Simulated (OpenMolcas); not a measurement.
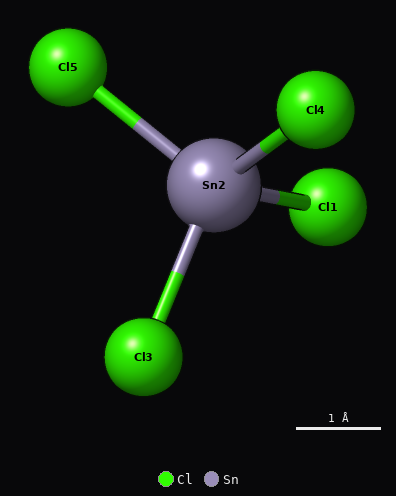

*The input geometry (ball-and-stick view, seen at a tilt; atoms are numbered from 1 in the order of the input). Sticks mark near contacts.*

Bond lengths as drawn: Cl–Sn 2.32 Å.

Run report: SnCl4, single-point calculation

- system: SnCl4, SMILES [Cl][Sn]([Cl])([Cl])[Cl]
- method: HF/def2-TZVP, RHF (OpenMolcas 26.06)

The geometry comes from this level: GFN2-xTB.

Input file
```
* Cl4Sn Hartree-Fock

&GATEWAY
  BASLIB=$CurrDir
  COORD
  5
  angstrom
  Cl      -1.109120      -0.162470       2.025240
  Sn      -0.000560      -0.000790      -0.001920
  Cl       1.923730      -1.289290       0.068230
  Cl      -1.380640      -0.757650      -1.700180
  Cl       0.566590       2.210200      -0.391380
  BASIS=def2-TZVP
  GROUP=NoSym
  RICD

&SEWARD

&SCF
  THRESHOLDS=1e-05 0.01 0.01 0.1
  PRORBITALS=0
```

Launched with:
```bash
export MOLCAS_MEM=1860
pymolcas job.inp > job.log
```

The program's output
```
--- Start Module: gateway ---

                                              &GATEWAY

                       available to each process: 1.9 GB of memory, 1 thread

 Basis Set     1 Label: CL.DEF2-TZVP
 Basis set is read from library:.
 basistype.tbl is not found

 Basis Set     2 Label: SN.DEF2-TZVP
 Basis set is read from library:.
 basistype.tbl is not found

 Basis Set     3 Label: CL.DEF2-TZVP
 Basis set is read from library:.
 basistype.tbl is not found

++    Symmetry information:
      ---------------------

                    Character Table for C1

                             E
                    a        1  x, y, xy, Rz, z, xz, Ry, yz, Rx, I
--

++    Basis set information:
      ----------------------

      Basis set label: CL.DEF2-TZVP.........

      Electronic valence basis set:
      ------------------
      Associated Effective Charge  17.000000 au
      Associated Actual Charge     17.000000 au
      Nuclear Model: Point charge

      Shell  nPrim  nBasis  Cartesian Spherical Contaminant
         s      14       5        X
         p       9       5        X
         d       3       2                 X
         f       1       1                 X

      Basis set label: SN.DEF2-TZVP....ECP.....

      Electronic valence basis set:
      ------------------
      Associated Effective Charge  22.000000 au
      Associated Actual Charge     50.000000 au
      Nuclear Model: Point charge

      Shell  nPrim  nBasis  Cartesian Spherical Contaminant
         s      10       6        X
         p       9       5        X
         d       8       3                 X
         f       2       2                 X

      Pseudo Potential specification:
      =======================================

      Number of Core Electrons:  28

      Potential  nTerms
           H       2
         s-H       4
         p-H       6
         d-H       6

      Effective Core Potential specification:
      =======================================

      Basis set label: CL.DEF2-TZVP.........

      Electronic valence basis set:
      ------------------
      Associated Effective Charge  17.000000 au
      Associated Actual Charge     17.000000 au
      Nuclear Model: Point charge

      Shell  nPrim  nBasis  Cartesian Spherical Contaminant
         s      14       5        X
         p       9       5        X
         d       3       2                 X
         f       1       1                 X
--

++    Molecular structure info:
      -------------------------

                    ************************************************
                    **** Cartesian Coordinates / bohr, angstrom ****
                    ************************************************

     Center  Label                x              y              z                     x              y              z
        1      CL1             -2.095933      -0.307024       3.827149             -1.109120      -0.162470       2.025240
        2      SN2             -0.001058      -0.001493      -0.003628             -0.000560      -0.000790      -0.001920
        3      CL3              3.635323      -2.436405       0.128936              1.923730      -1.289290       0.068230
        4      CL4             -2.609031      -1.431751      -3.212875             -1.380640      -0.757650      -1.700180
        5      CL5              1.070700       4.176673      -0.739601              0.566590       2.210200      -0.391380

                    ***************************************
                    *    InterNuclear Distances / bohr    *
                    ***************************************

               1 CL1           2 SN2           3 CL3           4 CL4           5 CL5
    1 CL1      0.000000
    2 SN2      4.376837        0.000000
    3 CL3      7.145512        4.378314        0.000000
    4 CL4      7.147742        4.375663        7.153250        0.000000
    5 CL5      7.140469        4.375773        7.145939        7.149260        0.000000

                    *******************************************
                    *    InterNuclear Distances / angstrom    *
                    *******************************************

               1 CL1           2 SN2           3 CL3           4 CL4           5 CL5
    1 CL1      0.000000
    2 SN2      2.316122        0.000000
    3 CL3      3.781242        2.316904        0.000000
    4 CL4      3.782422        2.315501        3.785337        0.000000
    5 CL5      3.778574        2.315559        3.781468        3.783226        0.000000
--

            Nuclear Potential Energy            584.43259003 au

--- Stop Module: gateway /rc=_RC_ALL_IS_WELL_ ---
--- Module gateway spent 1 second ---

--- Start Module: seward ---

                                              &SEWARD

                       available to each process: 1.9 GB of memory, 1 thread

               SEWARD will generate:
                  Multipole Moment integrals up to order  2
                  Kinetic Energy integrals
                  Nuclear Attraction integrals (point charge)
                  One-Electron Hamiltonian integrals modified with ECP contributions
                  Velocity integrals
                  Pseudo Potential integrals
                  Orbital angular momentum around ( -0.0003  -0.0005  -0.0012 )
                  Velocity quadrupole around ( -0.0003  -0.0005  -0.0012 )
                  RI decomposed two-electron repulsion integrals stored Cholesky style
                   - acCD auxiliary basis
                   - CD Threshold:   1.00E-04

                   Integrals are discarded if absolute value <: 1.00E-14
                   Integral cutoff threshold is set to       <: 1.00E-16

            Nuclear Potential Energy            584.43259003 au

      Basis set specifications :
      Symmetry species         a
      Basis functions          198

--- Stop Module: seward /rc=_RC_ALL_IS_WELL_ ---
--- Module seward spent 8 seconds ---

--- Start Module: scf ---

                                                &SCF

                       available to each process: 1.9 GB of memory, 1 thread

++    Input section:
      --------------

      Header of the integral files:

      Cartesian coordinates in angstrom:
      -----------------------------------------------------
      No.  Label        X            Y            Z
      -----------------------------------------------------
       1   CL1       -1.10912000  -0.16247000   2.02524000
       2   SN2       -0.00056000  -0.00079000  -0.00192000
       3   CL3        1.92373000  -1.28929000   0.06823000
       4   CL4       -1.38064000  -0.75765000  -1.70018000
       5   CL5        0.56659000   2.21020000  -0.39138000
      -----------------------------------------------------
      Nuclear repulsion energy =  584.43259003
--

++    Orbital specifications:
      -----------------------

      Symmetry species               1
                                     a
      Frozen orbitals                0
      Occupied orbitals             45
      Secondary orbitals           153
      Deleted orbitals               0
      Total number of orbitals     198
      Number of basis functions    198
--

      Molecular charge                           0.000

++    Optimization specifications:
      ----------------------------

      SCF Algorithm: LK-RI/DF
      LK screening threshold:                     4.50E-02
      Local-Exchange (LK) algorithm.
       - the density matrix is decomposed
      The actual AO density is used
      Number of density matrices in core                 5
      Maximum number of NDDO SCF iterations            400
      Maximum number of HF SCF iterations              400
      Threshold for SCF energy change             1.00E-05
      Threshold for density matrix                1.00E-02
      Threshold for Fock matrix                   1.00E-02
      Threshold for linear dependence             1.00E-09
      Threshold at which DIIS is turned on        1.50E-01
      Maximum depth in the DIIS procedure                5
      Maximum depth in the BFGS Hessian update          30
      Threshold at which QNR/C2DIIS is turned on  7.50E-02
      Threshold for Norm(delta) (QNR/C2DIIS)      1.00E-01
      All orbitals punched on: SCFORB
--

      Input vectors read from INPORB
      Orbital file label: *Guess orbitals

++ Convergence information
                                   SCF        iterations: Energy and convergence statistics

Iter     Tot. SCF        One-elec.       Two-elec.     Energy      Max Dij or  Max Fij      DNorm      TNorm      AccCon     Time
         Energy          Energy          Energy        Change      Delta Norm                                                in Sec.

 The total and one-electron energies are shifted by a value of      2000. a.u.

   1   -16.049142949 -2036.844518781  1436.362785803   0.00E+00    5.84E-01*   1.34E+01*    5.20E+01   4.53E+02   None         1.
   2   -51.360182735 -2087.335389071  1451.542616307  -3.53E+01*   3.14E-01*   4.27E-01*    1.79E+01   4.56E+02   EDIIS        2.
   3   -51.510479943 -2079.378261697  1443.435191724  -1.50E-01*   1.29E-01*   5.56E-02*    1.66E+01   4.54E+02   EDIIS        2.
   4   -51.579034387 -2083.458297045  1447.446672629  -6.86E-02*   7.66E-03    2.10E-02*    1.70E+01   4.55E+02   c2DIIS       2.
   5   -51.594303612 -2082.288262327  1446.261368686  -1.53E-02*   5.86E-03    1.30E-03     1.68E+01   4.55E+02   QNRc2DIIS    2.
   6   -51.594375110 -2082.314452111  1446.287486972  -7.15E-05*   3.79E-03    6.67E-04     1.68E+01   4.55E+02   QNRc2DIIS    2.
   7   -51.594393147 -2082.294737462  1446.267754286  -1.80E-05*   4.18E-04    1.47E-04     1.68E+01   4.55E+02   QNRc2DIIS    2.
   8   -51.594393636 -2082.304001053  1446.277017388  -4.89E-07    2.27E-04    5.52E-05     1.68E+01   4.55E+02   QNRc2DIIS    2.

       Convergence after   8 Iterations
--

 *****************************************************************************************************************************
 *                                             SCF/KS-DFT Program, Final results                                             *
 *                                                       Final Results                                                       *
 *****************************************************************************************************************************

::    Total SCF energy                              -2051.5943936357
      One-electron energy                           -4082.3040010530
      Two-electron energy                            1446.2770173882
      Nuclear repulsion energy                        584.4325900291
      Kinetic energy (interpolated)                  1921.1967048181
      Virial theorem                                    1.0678731587
      Total spin, S(S+1)                                0.0000000000
      Total spin, S                                     0.0000000000
      Max non-diagonal density matrix element           0.0002336373
      Max non-diagonal Fock matrix element              0.0000260194

      No orbitals printed

++    Molecular charges:
      ------------------

      Mulliken charges per centre
      ---------------------------

                CL1     SN2     CL3     CL4     CL5
      Total   17.3671 20.5326 17.3670 17.3664 17.3669

      N-E     -0.3671  1.4674 -0.3670 -0.3664 -0.3669

      Total electronic charge=   90.000000

      Total            charge=   -0.000000
--

++    Molecular properties:
      ---------------------

      Charge (e):
                      =   -0.0000
      Dipole Moment (debye):
      Origin of the operator (angstrom)=   -0.0002   -0.0003   -0.0006
                   X= -7.6991E-03               Y= -4.2014E-03               Z= -1.8278E-02           Total=  2.0274E-02
      Quadrupole Moment (debye*angstrom):
      Origin of the operator (angstrom)=   -0.0002   -0.0003   -0.0006
                  XX= -7.7734E+01              XY=  8.1623E-03              XZ=  6.1796E-03              YY= -7.7727E+01
                  YZ=  1.7266E-03              ZZ= -7.7726E+01
      In traceless form (debye*angstrom)
                  XX= -7.6171E-03              XY=  1.2244E-02              XZ=  9.2694E-03              YY=  2.8442E-03
                  YZ=  2.5899E-03              ZZ=  4.7728E-03
--

--- Stop Module: scf /rc=_RC_ALL_IS_WELL_ ---
--- Module scf spent 15 seconds ---

.##################.
.# Happy landing! #.
.##################.

    Timing: Wall=24.48 User=23.56 System=0.91
```

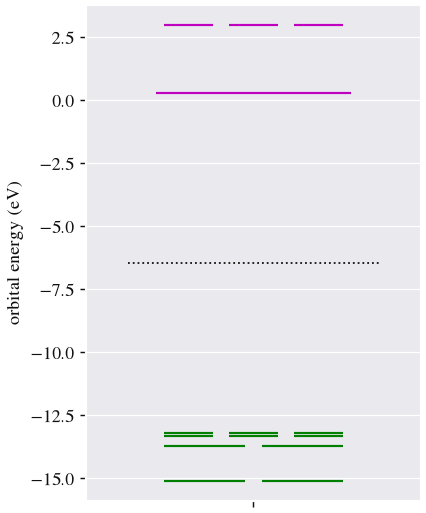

*Orbital energies near the frontier; the dotted line parts filled from empty levels, and levels within 0.02 eV of each other stand side by side.*

Highest filled −13.18 eV, lowest empty 0.30 eV, 13.48 eV apart.

Summary

| quantity | value |
| --- | --- |
| outcome | converged |
| total energy | −2051.594394 hartree |
| basis functions | 198 |
| HOMO | −13.18 eV |
| LUMO | 0.30 eV |
| dipole moment | 0.02 debye |
| hardware | 1 thread of Arm Neoverse V1, 24 GiB of memory available, shared host |
| wall time | 25 s |
| peak memory | 0.24 GiB |

Remarks

These settings are looser than, or depart from, a standard set-up, so the numbers are not reference values for this system.
